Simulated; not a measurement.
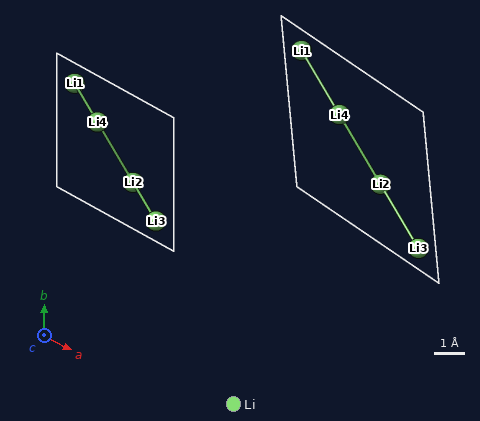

Two geometries of a crystal of Li (built on the alpha-gallium_64 type), drawn at one scale. One is the start of a relaxation, the other its converged end. Style: ball-and-stick. Shown: the cell of the calculation, along the c axis.

Method: DFT r2SCAN, scalar-relativistic, plane waves, PAW. Set-up: plane-wave cutoff 500 eV; k-point mesh 12 × 12 × 10; occupations gaussian; smearing width 0.1 eV; no spin polarisation; cell and atoms relaxed; force threshold 0.01 eV/Å; at most 80 steps.

Q: Which one is relaxed?

A: The right one is the relaxed one. Case: alpha-gallium type (Cmce, No. 64). The largest moves relative to the cell, 0.34 Å, are those of Li1, Li2, Li3 and Li4. Li2 goes along [−1 1 3]. The volume changes by −1.8 %, with a = b 4.584 → 5.899 Å (+28.7 %), c 4.665 → 3.140 Å (−32.7 %), γ 118.9° → 129.5°. Among the contacts that change: Li1–Li2 3.850 → 2.966 Å, Li1–Li3 2.887 → 3.586 Å, Li1–Li3 (another image) 2.517 → 2.781 Å, Li1–Li4 2.795 → 2.999 Å. Bond angles that change, for instance: Li4–Li1–Li4 113.1° → 63.1°, Li3–Li1–Li4 106.5° → 148.4°, Li2–Li1–Li4 61.8° → 73.9°. The space group (tolerance 0.01 Å) goes from Cmce (No. 64) to Fmmm (No. 69). After 12 accepted moves (14 points after the start) the energy has fallen by 0.793 eV per cell of the calculation. The largest force component goes from 0.11 to 0.00026 eV/Å. Pressure: 0.76 GPa at the start and 0.01 GPa at the end. At 2 points the geometry stayed and the basis and grid were re-selected for the new cell (energy shift of 3.5 meV per cell of the calculation at most each time).

Cost: the r2SCAN cell relaxation behind this (4 atoms in its input) took 3.1 min of wall time on one thread (processor not recorded). The program was a development build.
